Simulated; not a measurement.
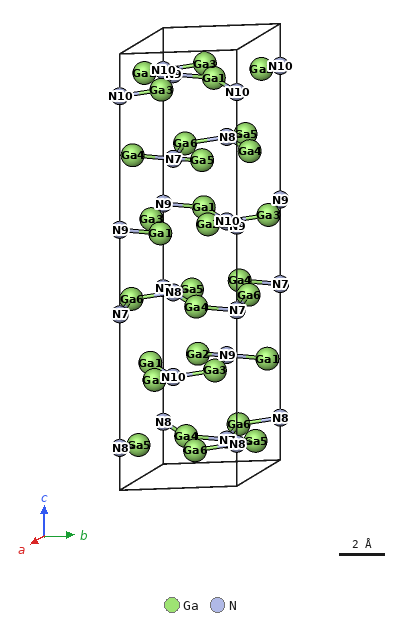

Fig. 1: The structure as given in the input (ball-and-stick view of the cell 3 times as large as that of the calculation, set on its symmetry axes, seen slightly off an axis; atoms are numbered from 1 in the order of the input). Near neighbours in the crystal (not all of them lie inside the picture): Ga has 2 N at 1.90 Å; N has 3 Ga at 1.90 Å.

# Single-point calculation, with input and output: Ga$_{3}$N$_{2}$

The run: single-point calculation of Ga$_{3}$N$_{2}$ (R-3c, 10 atoms in the cell). Method and program: DFT, PBE, plane waves, PAW, no spin polarisation.

The structure was made by swapping elements on the sites of another compound; it need not be a known phase. Figures and captions count atoms from 1; the log counts them from 0 in places.

## Log
```
Engine: dft, x86_64-unknown-linux-gnu
Pseudopotentials: kind: paw
Pseudopotential: Ga, paw, valence charge 13, recommended cutoff 420 eV (normal), Ga.paw
Pseudopotential: N, paw, valence charge 5, recommended cutoff 420 eV (normal), N.paw
Functional definition: PBE
  parameter kappa = 0.804
  parameter beta = 0.06672455060314922
  exchange = pbe_x(kappa = kappa, mu = beta*pi^2/3)
  correlation = pbe_c(beta = beta)
Crystal: 10 atoms, lattice volume = 165.747 Å³
Basis set: ecut = 420 eV, 3251 PW (Γ), exchange–correlation on 100×100×100 points (8 copies of the dense FFT grid, shifted against one another)
Bands: 59, of which v1, the nominal top of the filled ones, is band 49 counted from 1 (48 counted from 0)
Symmetry: 12 space group operations
Space group: R-3c (ITA 167), of the structure as read, at distance tolerance 5.5e-5 Å
k-points: 189 of 1728
Non-local potential: Ga, projectors of the file, l = 0: 2, l = 1: 2, l = 2: 3, l = 3: 1
Non-local potential: N, projectors of the file, l = 0: 2, l = 1: 2, l = 2: 1
PAW form: soft (Blöchl's): semilocal exchange-correlation on the pseudo side does not see the compensation charge
PAW one-centre angular grid: Ga, 590 points (default); XC on 64 Gauss nodes
PAW one-centre angular grid: N, 110 points (default); XC on 64 Gauss nodes
Initial density: superposition of atomic densities (neutral atoms: chi_scale 0, normalization atom), corrected by the library's trained network
Initial wavefunctions: pseudopotential atomic-orbital guess
Functional: x = pbe(κ = 0.804, μ = 0.2195149727645171), c = pbe(β = 0.06672455060314922)
SCF iter   1: F=—  HF=-24231.203485 eV  |F-HF|=—  |Δ(HF+E_count)|=         —  Δρ=5.59e-3  dr2=8.64e-2  ethr=1.77e-3  ⟨swp⟩=6.2  Hψ=39157  notcnv=0
preconditioner: auto → Kerker (q_TF=auto, 2.500 Å⁻¹)  [metal: Δε(μ)=0.003 eV  Ē_g=14.582 eV  σ=0.100 eV  W_gap=0.02  n_scr=34 (ndim 8)  ℏωp=28.6 eV  f_vac=0.002  D(μ)=4.93/eV (n_scr^D=28)]
SCF iter   2: F=—  HF=-24231.192720 eV  |F-HF|=—  |Δ(HF+E_count)|=   1.08e-2  Δρ=2.68e-3  dr2=2.11e-2  ethr=8.81e-5  ⟨swp⟩=1.0  Hψ=12852  notcnv=0  defer=1
SCF iter   3: F=—  HF=-24231.190181 eV  |F-HF|=—  |Δ(HF+E_count)|=   2.54e-3  Δρ=7.43e-4  dr2=9.00e-4  ethr=2.16e-5  ⟨swp⟩=2.0  Hψ=12946  notcnv=0  defer=1
SCF iter   4: F=—  HF=-24231.190420 eV  |F-HF|=—  |Δ(HF+E_count)|=   2.39e-4  Δρ=4.35e-4  dr2=2.09e-4  ethr=9.19e-7  ⟨swp⟩=2.0  Hψ=19815  notcnv=0  defer=1
SCF iter   5: F=—  HF=-24231.190211 eV  |F-HF|=—  |Δ(HF+E_count)|=   2.09e-4  Δρ=1.27e-4  dr2=2.06e-5  ethr=2.13e-7  ⟨swp⟩=2.0  Hψ=19452  notcnv=0  defer=1
SCF iter   6: F=—  HF=-24231.190287 eV  |F-HF|=—  |Δ(HF+E_count)|=   7.58e-5  Δρ=4.30e-5  dr2=3.29e-6  ethr=2.10e-8  ⟨swp⟩=2.0  Hψ=16374  notcnv=0  defer=1
SCF iter   7: F=—  HF=-24231.190289 eV  |F-HF|=—  |Δ(HF+E_count)|=   1.68e-6  Δρ=1.08e-5  dr2=3.15e-7  ethr=3.36e-9  ⟨swp⟩=2.0  Hψ=13385  notcnv=0  defer=1
SCF iter   8: F=-24231.190289 eV  HF=-24231.190289 eV  |F-HF|=2.09e-9  |Δ(HF+E_count)|=   1.30e-7  Δρ=3.53e-6  dr2=3.72e-8  ethr=1.02e-10  ⟨swp⟩=8.8  Hψ=43620  notcnv=0
SCF 1 converged in 8 iterations: F = -24231.190289 eV  dr2 = 3.72e-8
  greatest PAW one-centre occupation: 0.995 electrons in one spin orbital (limit 2), on the Ga atom at site 3 (counted from 0), in its partial waves of l = 2
SCF converged after 8 iterations
Free energy (F): -24231.190289 eV
Harris-Foulkes:  -24231.190289 eV  (|F-HF|=2.09e-9)
Internal energy: -24231.165569 eV  (E = F + TS)
E sigma→0 (E₀):  -24231.177929 eV
Entropy (-TS):   -0.024720 eV (-2.472 meV/atom)
Fermi energy:    7.805268 eV
--- Per-component energies (eV) ---
  E_band       = -407.283481
  E_kinetic    = 1200.821865
  E_local      = -13159.951741  (includes V_loc(G=0)·N_el)
  E_nonlocal   = 2737.144813
  E_hartree    = 6002.611594
  E_xc         = -647.773004
  E_vxc        = -643.770615  (∫ρ·V_xc dr)
  E_paw        = -12443.405118  (= ΣΔE_a)
  E_vpaw       = -2546.758232  (= ΣTr[D̂ρ^β])
  E_aug_tail   = -0.000227  (compensation charges beyond the density's cutoff)
  E_ewald      = -7920.613750
  E_smearing   = -0.024720  (= −TS)
  E_closure    = 0.000000  (closes the sum)
  Σ components = -24231.190289   (vs F -24231.190289, Δ=0.00e0)
--- Forces (eV/Å), atoms counted from 1 ---
  atom   1  Ga    -0.00084191     0.00000000     0.00000000
  atom   2  Ga     0.00042096    -0.00072912    -0.00000000
  atom   3  Ga     0.00042096     0.00072912     0.00000000
  atom   4  Ga     0.00084191     0.00000000     0.00000000
  atom   5  Ga    -0.00042096     0.00072912     0.00000000
  atom   6  Ga    -0.00042096    -0.00072912    -0.00000000
  atom   7  N     -0.00000000    -0.00000000     0.00147396
  atom   8  N     -0.00000000     0.00000000    -0.00147396
  atom   9  N      0.00000000     0.00000000    -0.00147396
  atom  10  N      0.00000000    -0.00000000     0.00147396
  max |Σ_I F_I| component: 9.97e-18 eV/Å
--- Stress (GPa, compression-positive) ---
        0.002384       0.000000      -0.000000
        0.000000       0.002384      -0.000000
        0.000000      -0.000000       0.043576
  P = ⅓ Tr σ = 0.0161 GPa (0.161 kbar)
--- Band table (eV; the first three rows and the last of 189) ---
  k-point 0: bands = ["-9.0397", "-8.9621", "-8.6958", "-8.6844", "-7.6454", "-7.6454", "-7.6437", "-7.6437", "-7.5895", "-7.5829", "-7.5829", "-7.5706", "-7.5568", "-7.5568", "-7.5413", "-7.5249", "-7.5033", "-7.5033", "-7.4894", "-7.4799", "-7.4799", "-7.4706", "-7.4301", "-7.4301", "-7.4199", "-7.4199", "-7.3531", "-7.3531", "-7.3457", "-7.3457", "-6.7447", "-6.4094", "-5.0087", "-4.9324", "1.0027", "1.0027", "1.0767", "1.0767", "1.8379", "2.1302", "2.3602", "2.6832", "2.6832", "3.2242", "3.2242", "5.1300", "5.4866", "6.2247", "8.7520", "8.7520", "9.6237", "9.6237", "10.3186", "11.0685", "11.0685", "11.1389", "11.1928", "11.6854", "11.6854"]
  k-point 1: bands = ["-9.0257", "-8.9508", "-8.7005", "-8.6891", "-7.6483", "-7.6464", "-7.6373", "-7.6372", "-7.5942", "-7.5871", "-7.5832", "-7.5715", "-7.5679", "-7.5568", "-7.5346", "-7.5191", "-7.5069", "-7.5016", "-7.4970", "-7.4789", "-7.4732", "-7.4659", "-7.4326", "-7.4304", "-7.4228", "-7.4199", "-7.3506", "-7.3483", "-7.3435", "-7.3406", "-6.7327", "-6.4021", "-5.0538", "-4.9782", "0.8854", "0.9052", "1.0452", "1.0853", "1.7243", "1.8941", "2.4329", "2.7880", "3.1408", "3.3169", "3.5159", "5.1299", "5.4299", "6.1976", "8.6067", "8.7401", "9.3999", "9.6045", "10.2346", "10.5246", "11.1124", "11.2919", "11.5954", "11.6640", "11.7543"]
  k-point 2: bands = ["-8.9867", "-8.9196", "-8.7135", "-8.7018", "-7.6562", "-7.6537", "-7.6292", "-7.6202", "-7.6072", "-7.5968", "-7.5780", "-7.5770", "-7.5631", "-7.5581", "-7.5272", "-7.5207", "-7.5074", "-7.5049", "-7.4948", "-7.4753", "-7.4646", "-7.4565", "-7.4398", "-7.4330", "-7.4298", "-7.4204", "-7.3437", "-7.3415", "-7.3335", "-7.3292", "-6.6961", "-6.3798", "-5.1816", "-5.1055", "0.5500", "0.6759", "0.9439", "0.9826", "1.7825", "1.7956", "2.6451", "3.0553", "3.5471", "3.8683", "4.0986", "5.1020", "5.2957", "6.1227", "8.2962", "8.7068", "8.8760", "9.5363", "9.9376", "10.0113", "11.2085", "11.3411", "11.6233", "11.9052", "12.1344"]
  k-point 188: bands = ["-8.9984", "-8.9984", "-8.6900", "-8.6900", "-7.6446", "-7.6446", "-7.6446", "-7.6446", "-7.5832", "-7.5832", "-7.5704", "-7.5704", "-7.5704", "-7.5704", "-7.5309", "-7.5309", "-7.4906", "-7.4906", "-7.4906", "-7.4906", "-7.4782", "-7.4782", "-7.4251", "-7.4251", "-7.4251", "-7.4251", "-7.3497", "-7.3497", "-7.3497", "-7.3497", "-6.5914", "-6.5914", "-4.9702", "-4.9702", "1.0159", "1.0159", "1.0159", "1.0159", "1.7084", "1.7084", "2.9880", "2.9880", "2.9880", "2.9880", "4.1690", "4.1690", "5.6601", "5.6601", "9.3092", "9.3092", "9.3092", "9.3092", "9.7295", "9.7295", "10.8653", "10.8653", "10.8653", "10.8653", "13.6411"]
```

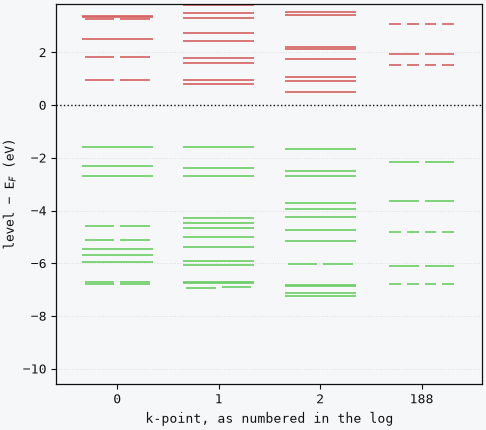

Fig. 2: Kohn–Sham levels near the Fermi level (dotted) at the few k-points that the log prints; levels within 0.02 eV of each other stand side by side. The system is metallic on the full mesh.

This output came from the following input.

## The input
```yaml
crystal:
  lattice:
    - [2.6638904725, 1.5379978814, 6.7425181307]
    - [-2.6638904725, 1.5379978814, 6.7425181307]
    - [0.0, -3.0759957629, 6.7425181307]
  atoms:
    - { symbol: Ga, position: [0.5467749031, 0.9532250969, 0.25] }
    - { symbol: Ga, position: [0.25, 0.5467749031, 0.9532250969] }
    - { symbol: Ga, position: [0.9532250969, 0.25, 0.5467749031] }
    - { symbol: Ga, position: [0.4532250969, 0.0467749031, 0.75] }
    - { symbol: Ga, position: [0.75, 0.4532250969, 0.0467749031] }
    - { symbol: Ga, position: [0.0467749031, 0.75, 0.4532250969] }
    - { symbol: "N", position: [0.4031053815, 0.4031053815, 0.4031053815] }
    - { symbol: "N", position: [0.0968946185, 0.0968946185, 0.0968946185] }
    - { symbol: "N", position: [0.5968946185, 0.5968946185, 0.5968946185] }
    - { symbol: "N", position: [0.9031053815, 0.9031053815, 0.9031053815] }
basis:
  ecutwfc: 420
kpoints:
  mp_grid: { grid: [12, 12, 12] }
hamiltonian:
  xc: pbe
scf:
  occupations: { method: gaussian, width: 0.1 }
  lower_state_search: "off"
output:
  forces: true
  eigenvalues: true
  stress: true
```

Launched with:
```bash
dft run input.yaml --threads 1 --pin off --max-ram 2560MiB --backend cpu --events-out ev --progress --plain --runs-dir out
```

## Key numbers

```tsv
quantity	value
outcome	converged
space group (tolerance 0.01 Å)	R-3c (167)
electrons treated	98
free energy	−24231.1903 eV
Fermi energy	7.805 eV
gap on the k-point mesh	none (metallic)
pressure	0.02 GPa
largest force (length of the vector)	0.001 eV/Å
hardware	1 thread of Intel Xeon (Granite Rapids), 192 GiB of memory available, shared host
wall time	55 s
peak memory	1.4 GiB
```

## Remarks

Settings chosen away from the usual ones: scf.lower_state_search set to off.
